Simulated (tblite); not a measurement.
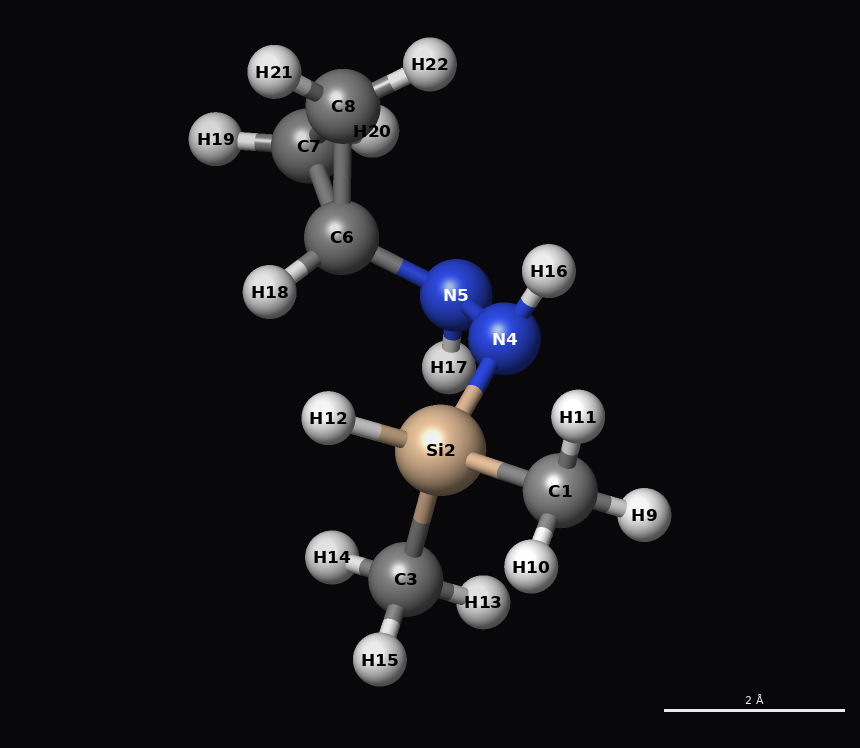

The geometry was computed by an optimisation with GFN2-xTB. A GFN2-xTB frequency run at this geometry shows a minimum.

Give the bond lengths. Leave out bonds to hydrogen.

```
  bond  length (Å)   order
C1–Si2       1.893  single
Si2–C3       1.901  single
Si2–N4       1.732  single
 N4–N5       1.421  single
 N5–C6       1.436  single
 C6–C7       1.497  single
 C6–C8       1.500  single
 C7–C8       1.498  single
```
